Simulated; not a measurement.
AlClH2

```xyz
4

Al    0.0000    0.0000    0.0047
Cl    0.0000    0.0000    2.1162
H     1.4075    0.0000   -0.7254
H    -1.4075    0.0000   -0.7254
```

Computed with an electronic-structure code, RKS PBE-D4/def2-TZVP.

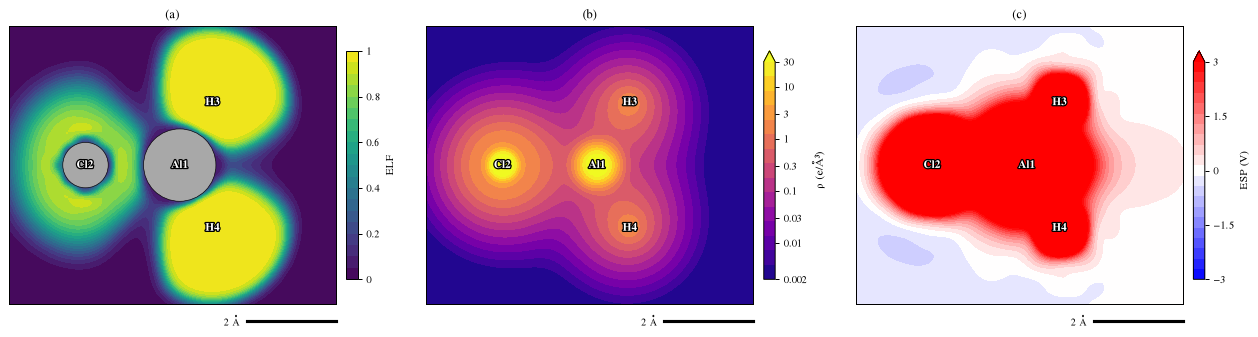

Figure 1. (a) ELF; (b) total electron density; (c) molecular electrostatic potential on the molecular plane. Grey discs cover the atomic cores in the ELF map.

Question: Interpret the plot.

Answer:
- Atoms in the plane: Al, Cl and H.
- Al–Cl (2.11 Å): ρ at the midpoint is about 0.71 e/Å³; the ELF peaks at about 0.90 in the valence shell of Cl, 0.8 Å from its nucleus, and is about 0.80 at the midpoint.
- Al–H (1.59 Å): ρ is about 0.56 e/Å³ halfway; the ELF climbs to about 1 towards the hydrogen.
- The ELF also peaks beside Cl2, away from the bonds: lone-pair regions.
- In this plane, outside the dense part of the molecule, the potential is most negative (−0.5 V) near Cl2.

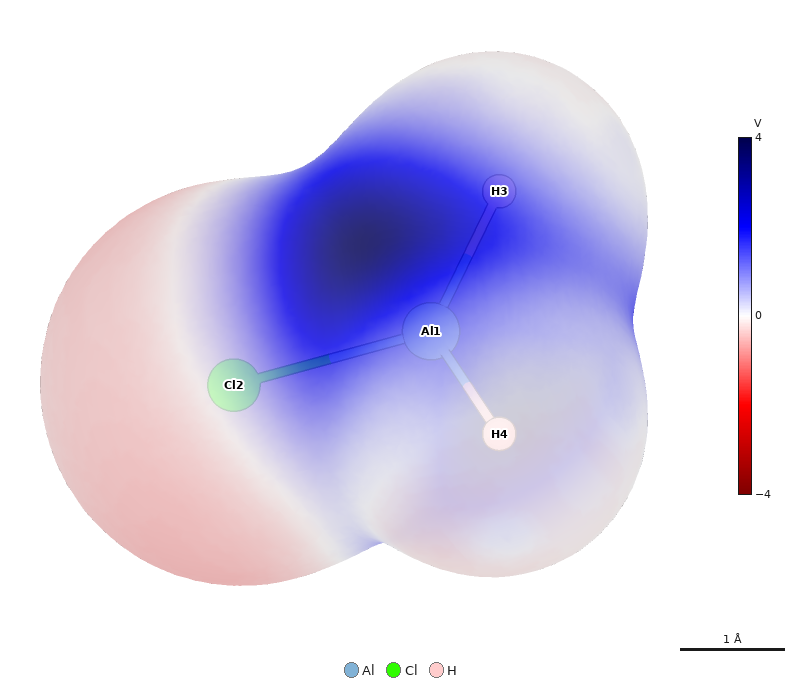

Figure 2. The electrostatic potential painted on the density surface at 0.002 e/bohr³, seen at a tilt; the colour scale runs from red (negative) to blue (positive).

Question: Where is the surface potential most negative and most positive?

Answer: The most negative region (about −0.5 V, or −12 kcal/mol for a unit charge) lies over Cl2, the most positive (about +3.7 V, or +85 kcal/mol for a unit charge) over Al1.

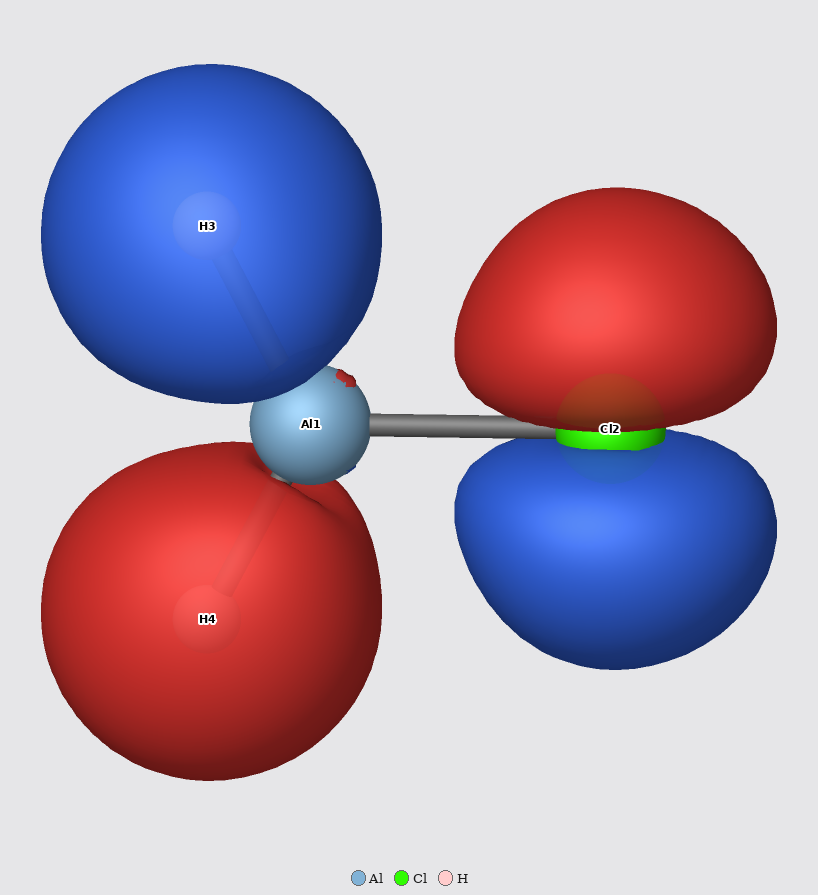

Figure 3. One frontier orbital at ±0.08 Å⁻³ᐟ² (blue and red are the two phases), seen at an oblique angle.

Question: Which orbital is it: HOMO or LUMO?

Answer: The HOMO, at −7.27 eV. By Hirshfeld shares it lies mainly on Cl2 (about 40 %), Al1 (about 20 %), H3 (about 20 %) and H4 (about 20 %); it is symmetric in the molecular plane (an in-plane orbital: σ, lone-pair or in-plane π type).

Run time: the PBE-D4/def2-TZVP relaxation behind this (4 atoms in its input) took 6 s of wall time on 2 threads of Arm Neoverse N1, with a peak memory of 0.12 GiB. Command: `dft run input.yaml --threads 2 --pin off --max-ram 3072MiB --backend cpu --events-out ev --progress --plain --runs-dir out`. The host was shared with other jobs. The program was a development build.
